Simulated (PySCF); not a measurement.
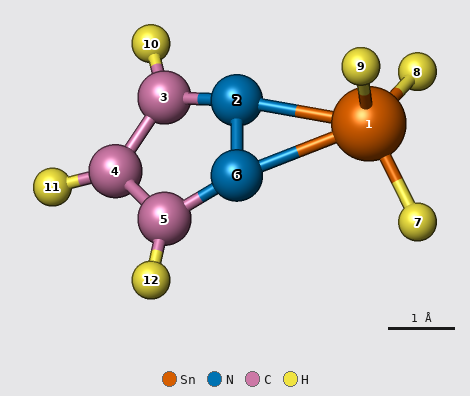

**Figure 1.** The input geometry (ball-and-stick view, seen at a tilt; atoms are numbered from 1 in the order of the input). Sticks mark near contacts.

**Saddle-point search, with input and output: C3H6N2Sn**

The run: saddle-point search of C3H6N2Sn. Method and program: B3LYP-D3(BJ)/def2-SVP saddle search from the GFN2-xTB point and Hessian, gas phase (PySCF 2.14.0).

**Input**
```
{"job": {"xc": "B3LYP", "basis": "def2-SVP", "kind": "refine"}, "charge": 0, "multiplicity": 1}
Sn     2.038902    -0.022300    -0.643281
N      0.289957    -0.124926     0.652017
C     -0.772836     0.166915     1.386024
C     -1.900434     0.133733     0.580577
C     -1.430560    -0.173350    -0.686837
N     -0.117536    -0.335732    -0.632216
H      2.085326     0.610942    -2.212732
H      2.900677     1.035101     0.359426
H      2.468448    -1.622214    -0.515749
H     -0.681281     0.369393     2.434811
H     -2.917817     0.284497     0.878663
H     -1.964320    -0.294304    -1.608673
```

The first line tells a small driver script what to run in PySCF; the rest is the geometry in Å.

Hardware: 1 CPU thread, shared host.

Launched with:
```bash
OMP_NUM_THREADS=1 python <driver script> task.json out
```

**What the program printed**
```
step      E/eV     max force
  0    -12015.92314   1.0910
  1    -12016.07446   0.3882
  2    -12016.10569   0.1920
  3    -12016.11554   0.2859
  4    -12016.11959   0.1318
  5    -12016.11206   0.4479
  6    -12016.12131   0.0522
  7    -12016.12126   0.1223
  8    -12016.12158   0.0418
  9    -12016.12159   0.0158
 10    -12016.12160   0.0181
 11    -12016.12158   0.0183
 12    -12016.12160   0.0065
```

**Trajectory as extended XYZ (Å, eV, eV/Å), 13 frames, from step=0 to step=12**
```
12
Properties=species:S:1:pos:R:3:forces:R:3 step=0 energy=-12015.92314
Sn    2.0389   -0.0223   -0.6433    0.9930   0.2730  -0.3600
N     0.2900   -0.1249    0.6520    0.1000  -0.2300   0.3500
C    -0.7728    0.1669    1.3860   -0.0750   0.1900   0.4710
C    -1.9004    0.1337    0.5806   -0.3760   0.0520   0.1120
C    -1.4306   -0.1733   -0.6868   -0.3470   0.0510  -0.3790
N    -0.1175   -0.3357   -0.6322   -0.0900  -0.3310  -0.2600
H     2.0853    0.6109   -2.2127    0.0580   0.1850  -0.4810
H     2.9007    1.0351    0.3594    0.3020   0.3110   0.2860
H     2.4684   -1.6222   -0.5157    0.3730  -0.6580  -0.0100
H    -0.6813    0.3694    2.4348    0.0210   0.1390   0.6390
H    -2.9178    0.2845    0.8787   -0.6030   0.0740   0.1790
H    -1.9643   -0.2943   -1.6087   -0.3550  -0.0560  -0.5470
12
Properties=species:S:1:pos:R:3:forces:R:3 step=1 energy=-12016.07446
Sn    2.0761   -0.0229   -0.6550    0.2450   0.1030  -0.0950
N     0.2686   -0.1743    0.6686    0.3400  -0.1450   0.1080
C    -0.7918    0.1644    1.3982   -0.0460   0.1220   0.2740
C    -1.9216    0.1540    0.5840   -0.2390   0.0570   0.0670
C    -1.4528   -0.1771   -0.6849   -0.2050   0.0410  -0.2220
N    -0.1399   -0.3854   -0.6188    0.2350  -0.2030  -0.2330
H     2.0996    0.6318   -2.2498    0.0180   0.0070  -0.0420
H     2.9308    1.0652    0.3736    0.0380   0.0170   0.0200
H     2.5624   -1.6453   -0.5412    0.1580  -0.1040  -0.0330
H    -0.6996    0.3778    2.4518    0.0110   0.0820   0.3740
H    -2.9433    0.3285    0.8796   -0.3450   0.0560   0.1000
H    -1.9898   -0.2888   -1.6141   -0.2090  -0.0320  -0.3190
12
Properties=species:S:1:pos:R:3:forces:R:3 step=2 energy=-12016.10569
Sn    2.0733   -0.0250   -0.6535    0.1810  -0.0400  -0.0500
N     0.2613   -0.2206    0.6815    0.0080  -0.0340   0.1470
C    -0.7987    0.1644    1.4051    0.0360   0.0260   0.0710
C    -1.9303    0.1762    0.5830   -0.0400   0.0130   0.0100
C    -1.4624   -0.1799   -0.6863   -0.0140   0.0010  -0.0820
N    -0.1490   -0.4335   -0.6111   -0.0740  -0.0770  -0.1090
H     2.0973    0.6320   -2.2416   -0.0400   0.0480  -0.1030
H     2.9266    1.0606    0.3701    0.0220   0.0800   0.0890
H     2.6541   -1.6245   -0.5753    0.0350  -0.0590  -0.0010
H    -0.7109    0.3891    2.4634    0.0290   0.0240   0.1310
H    -2.9562    0.3721    0.8764   -0.0900   0.0370   0.0230
H    -2.0066   -0.2830   -1.6198   -0.0540  -0.0190  -0.1250
12
Properties=species:S:1:pos:R:3:forces:R:3 step=3 energy=-12016.11554
Sn    2.0739   -0.0315   -0.6536   -0.0190   0.0860  -0.0070
N     0.2592   -0.3083    0.7008   -0.2460   0.0920   0.1130
C    -0.7910    0.1531    1.4077    0.1260  -0.0700  -0.1220
C    -1.9189    0.2122    0.5736    0.1190  -0.0390  -0.0290
C    -1.4559   -0.1901   -0.6892    0.1810  -0.0440   0.0420
N    -0.1527   -0.5210   -0.5985   -0.2700   0.0780   0.0200
H     2.0356    0.6563   -2.2457    0.0030  -0.0460   0.1010
H     2.8715    1.0942    0.3983   -0.0510  -0.0750  -0.0680
H     2.7134   -1.6152   -0.5938    0.0100   0.0350  -0.0090
H    -0.6978    0.3912    2.4665    0.0120  -0.0020  -0.0010
H    -2.9417    0.4661    0.8564    0.1230  -0.0130  -0.0370
H    -1.9970   -0.2792   -1.6305    0.0140  -0.0030  -0.0030
12
Properties=species:S:1:pos:R:3:forces:R:3 step=4 energy=-12016.11959
Sn    2.0596   -0.0328   -0.6469   -0.0190  -0.1250   0.0290
N     0.2520   -0.3466    0.7076   -0.0340  -0.0160  -0.0050
C    -0.7849    0.1427    1.4069    0.0000   0.0260  -0.0520
C    -1.9060    0.2270    0.5675   -0.0330   0.0130   0.0140
C    -1.4522   -0.1980   -0.6903    0.0380   0.0350   0.0310
N    -0.1619   -0.5581   -0.5937   -0.0300  -0.0120   0.0180
H     1.9961    0.6536   -2.2252   -0.0010   0.0230  -0.0420
H     2.8265    1.0966    0.4037    0.0180   0.0300   0.0280
H     2.7672   -1.5946   -0.6090   -0.0660   0.0890   0.0070
H    -0.6873    0.3885    2.4640    0.0010  -0.0020  -0.0120
H    -2.9193    0.5260    0.8413    0.1150  -0.0590  -0.0260
H    -1.9914   -0.2764   -1.6340    0.0110  -0.0010   0.0120
12
Properties=species:S:1:pos:R:3:forces:R:3 step=5 energy=-12016.11206
Sn    2.0380   -0.0356   -0.6420   -0.1100   0.1600   0.0130
N     0.2505   -0.4418    0.7248   -0.3210   0.2580   0.1760
C    -0.7685    0.1305    1.4024    0.1610  -0.1640  -0.1480
C    -1.8798    0.2637    0.5542    0.3390  -0.1500  -0.0750
C    -1.4349   -0.2043   -0.6924    0.2360  -0.1260   0.0610
N    -0.1642   -0.6499   -0.5799   -0.3660   0.2190  -0.0370
H     1.9395    0.6740   -2.2192    0.0060  -0.0420   0.0730
H     2.7591    1.1290    0.4197   -0.0350  -0.0710  -0.0550
H     2.7754   -1.5639   -0.6098    0.0730  -0.1060  -0.0060
H    -0.6673    0.3891    2.4561    0.0140  -0.0090  -0.0080
H    -2.8784    0.6016    0.8177   -0.0240   0.0410   0.0010
H    -1.9708   -0.2647   -1.6395    0.0260  -0.0100   0.0050
12
Properties=species:S:1:pos:R:3:forces:R:3 step=6 energy=-12016.12131
Sn    2.0560   -0.0333   -0.6475   -0.0320   0.0300   0.0050
N     0.2530   -0.3541    0.7099   -0.0310   0.0100   0.0220
C    -0.7820    0.1438    1.4058    0.0240  -0.0090  -0.0250
C    -1.9013    0.2297    0.5657    0.0480  -0.0150  -0.0140
C    -1.4476   -0.1970   -0.6906    0.0310  -0.0010   0.0080
N    -0.1600   -0.5655   -0.5916   -0.0340   0.0060   0.0010
H     1.9933    0.6584   -2.2283    0.0020  -0.0020   0.0080
H     2.8219    1.0999    0.4062   -0.0010  -0.0030  -0.0070
H     2.7479   -1.5915   -0.6046    0.0080  -0.0180   0.0000
H    -0.6848    0.3907    2.4624    0.0010  -0.0020  -0.0040
H    -2.9121    0.5218    0.8393   -0.0200   0.0070   0.0050
H    -1.9858   -0.2750   -1.6346    0.0040  -0.0010   0.0030
12
Properties=species:S:1:pos:R:3:forces:R:3 step=7 energy=-12016.12126
Sn    2.0474   -0.0306   -0.6404    0.0460  -0.0310  -0.0100
N     0.2524   -0.3691    0.7086    0.0640  -0.0430  -0.0300
C    -0.7757    0.1410    1.4022   -0.0270   0.0350   0.0290
C    -1.8931    0.2330    0.5625   -0.1120   0.0460   0.0170
C    -1.4449   -0.2039   -0.6918   -0.0520   0.0210  -0.0070
N    -0.1637   -0.5837   -0.5928    0.0490  -0.0330   0.0080
H     1.9762    0.6679   -2.2175    0.0000   0.0010   0.0030
H     2.8108    1.1035    0.4126    0.0080   0.0050   0.0080
H     2.7482   -1.5888   -0.6065   -0.0040   0.0300  -0.0030
H    -0.6749    0.3939    2.4570   -0.0010  -0.0010  -0.0050
H    -2.9012    0.5436    0.8341    0.0430  -0.0280  -0.0100
H    -1.9828   -0.2791   -1.6359   -0.0120  -0.0010  -0.0020
12
Properties=species:S:1:pos:R:3:forces:R:3 step=8 energy=-12016.12158
Sn    2.0477   -0.0328   -0.6467    0.0030  -0.0120   0.0040
N     0.2517   -0.3727    0.7161   -0.0180   0.0100   0.0060
C    -0.7788    0.1411    1.4054    0.0010  -0.0080  -0.0050
C    -1.8949    0.2372    0.5623    0.0380  -0.0170  -0.0040
C    -1.4429   -0.1994   -0.6906    0.0060  -0.0020  -0.0010
N    -0.1609   -0.5840   -0.5869    0.0020   0.0030  -0.0030
H     1.9800    0.6636   -2.2240   -0.0030   0.0030  -0.0090
H     2.8055    1.1033    0.4085    0.0010   0.0030   0.0010
H     2.7548   -1.5861   -0.6095   -0.0010   0.0030  -0.0010
H    -0.6811    0.3916    2.4609   -0.0020   0.0010   0.0060
H    -2.9031    0.5406    0.8323   -0.0290   0.0140   0.0070
H    -1.9793   -0.2745   -1.6357    0.0010   0.0000  -0.0010
12
Properties=species:S:1:pos:R:3:forces:R:3 step=9 energy=-12016.12159
Sn    2.0486   -0.0333   -0.6450   -0.0070   0.0090  -0.0060
N     0.2516   -0.3723    0.7154    0.0060  -0.0020   0.0010
C    -0.7786    0.1417    1.4049    0.0020   0.0000   0.0020
C    -1.8945    0.2365    0.5619   -0.0140   0.0070  -0.0020
C    -1.4428   -0.2014   -0.6908   -0.0030  -0.0010   0.0000
N    -0.1610   -0.5856   -0.5872    0.0010   0.0020   0.0050
H     1.9751    0.6669   -2.2216    0.0020  -0.0030   0.0060
H     2.8086    1.1015    0.4105    0.0010   0.0000   0.0000
H     2.7550   -1.5862   -0.6119    0.0030  -0.0060   0.0000
H    -0.6812    0.3934    2.4603    0.0010   0.0000  -0.0020
H    -2.9029    0.5439    0.8313    0.0100  -0.0060  -0.0030
H    -1.9793   -0.2775   -1.6358   -0.0010   0.0010  -0.0020
12
Properties=species:S:1:pos:R:3:forces:R:3 step=10 energy=-12016.12160
Sn    2.0479   -0.0330   -0.6460    0.0050  -0.0080   0.0010
N     0.2517   -0.3709    0.7173   -0.0040   0.0040   0.0070
C    -0.7795    0.1431    1.4055    0.0040  -0.0020  -0.0030
C    -1.8950    0.2368    0.5615    0.0140  -0.0090  -0.0070
C    -1.4421   -0.2021   -0.6905   -0.0020   0.0030   0.0030
N    -0.1600   -0.5853   -0.5854   -0.0020   0.0020   0.0030
H     1.9752    0.6695   -2.2209    0.0000   0.0000  -0.0030
H     2.8108    1.0984    0.4110   -0.0010   0.0010   0.0000
H     2.7539   -1.5872   -0.6157   -0.0030   0.0060   0.0000
H    -0.6828    0.3961    2.4606    0.0000  -0.0020  -0.0010
H    -2.9036    0.5417    0.8304   -0.0100   0.0050   0.0010
H    -1.9778   -0.2794   -1.6357   -0.0010   0.0010  -0.0010
12
Properties=species:S:1:pos:R:3:forces:R:3 step=11 energy=-12016.12158
Sn    2.0474   -0.0332   -0.6450    0.0070  -0.0050   0.0000
N     0.2513   -0.3754    0.7147   -0.0030   0.0020   0.0030
C    -0.7780    0.1396    1.4049   -0.0020   0.0010  -0.0010
C    -1.8940    0.2378    0.5621    0.0150  -0.0100  -0.0030
C    -1.4431   -0.1995   -0.6912   -0.0020   0.0040   0.0010
N    -0.1619   -0.5860   -0.5883    0.0000   0.0000   0.0020
H     1.9762    0.6619   -2.2234    0.0010   0.0000  -0.0010
H     2.8035    1.1060    0.4089   -0.0010  -0.0020  -0.0020
H     2.7583   -1.5851   -0.6074   -0.0050   0.0070   0.0000
H    -0.6796    0.3899    2.4605   -0.0010  -0.0010   0.0000
H    -2.9016    0.5448    0.8324   -0.0110   0.0040   0.0020
H    -1.9801   -0.2730   -1.6362    0.0010  -0.0010   0.0000
12
Properties=species:S:1:pos:R:3:forces:R:3 step=12 energy=-12016.12160
Sn    2.0496   -0.0327   -0.6445   -0.0040   0.0020   0.0010
N     0.2518   -0.3695    0.7133    0.0010   0.0010   0.0000
C    -0.7787    0.1421    1.4044    0.0030  -0.0010  -0.0010
C    -1.8956    0.2353    0.5626   -0.0050   0.0040  -0.0010
C    -1.4443   -0.2007   -0.6910    0.0030  -0.0030   0.0010
N    -0.1617   -0.5825   -0.5889   -0.0040   0.0020   0.0000
H     1.9792    0.6650   -2.2218    0.0000   0.0010   0.0000
H     2.8114    1.1020    0.4098    0.0000   0.0000   0.0010
H     2.7532   -1.5870   -0.6098    0.0020  -0.0030   0.0000
H    -0.6806    0.3929    2.4600    0.0000   0.0000  -0.0010
H    -2.9044    0.5397    0.8334    0.0040  -0.0020  -0.0010
H    -1.9816   -0.2769   -1.6355   -0.0010   0.0000  -0.0010
```

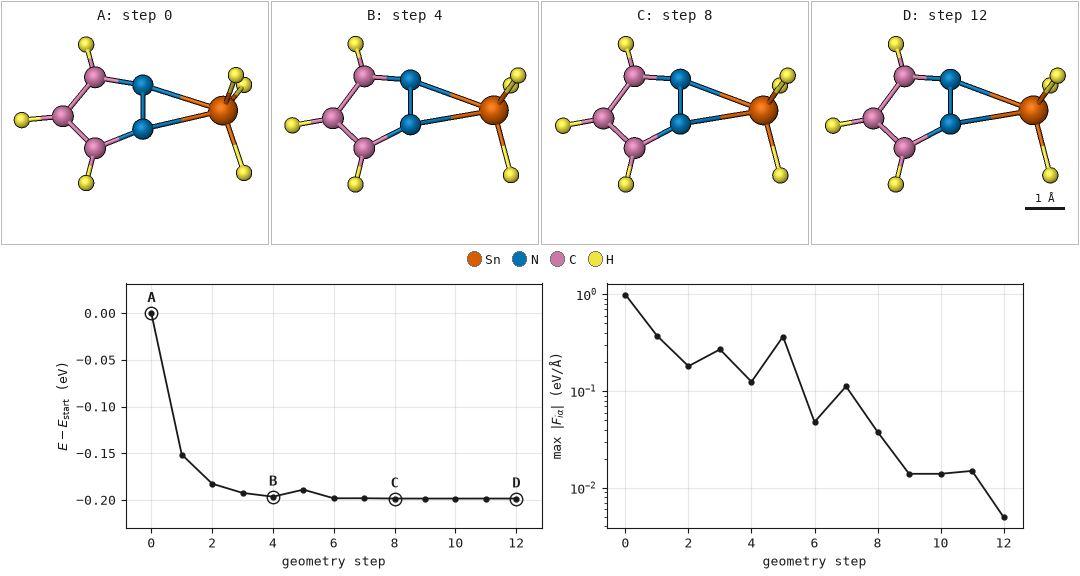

**Figure 2.** Frames of the saddle-point search (ball-and-stick view, seen at a tilt) above the curves, on which the letters mark them (steps are counted from 0).

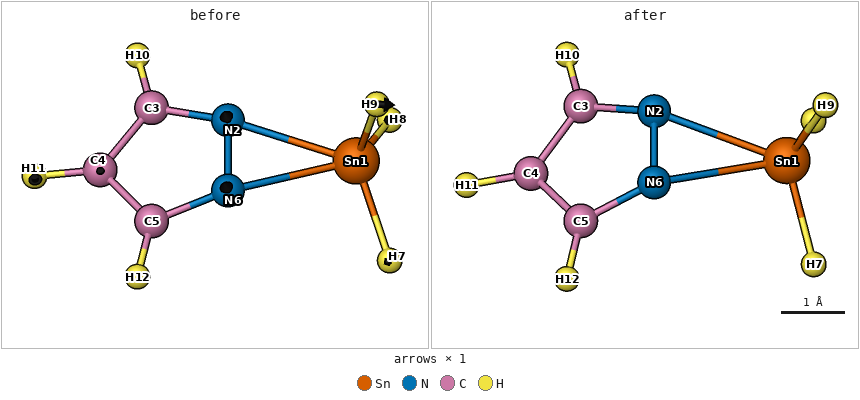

**Figure 3.** Before (left) and after (right) the saddle-point search, at one scale (ball-and-stick view, seen at a tilt). The black arrows give the displacements, at true length. The atom that moves furthest after the best rigid fit is H9 (0.30 Å). By element the largest moves are H 0.30 Å, N 0.26 Å, C 0.10 Å, Sn 0.01 Å. Among the contacts that change: Sn1–N2 2.179 → 2.278 Å, Sn1–H9 1.661 → 1.706 Å, Sn1–H7 1.693 → 1.726 Å, N2–N6 1.364 → 1.383 Å. Among the angles that change: Sn1–N2–C3 164.5° → 148.9°, N2–Sn1–H9 96.7° → 100.3°. Over 12 geometry steps the energy falls by 0.198 eV. Largest force component: 0.99 eV/Å at the start, 0.005 eV/Å at the end. (Atoms are counted from 1 in the order of the input.)

**Results in brief**

| quantity | value |
| --- | --- |
| outcome | converged |
| total energy | −441.584328 hartree |
| wall time | 1.9 min |
| peak memory | 0.63 GiB |

Hardware used: one thread of Arm Neoverse V2. The machine was shared with other jobs.
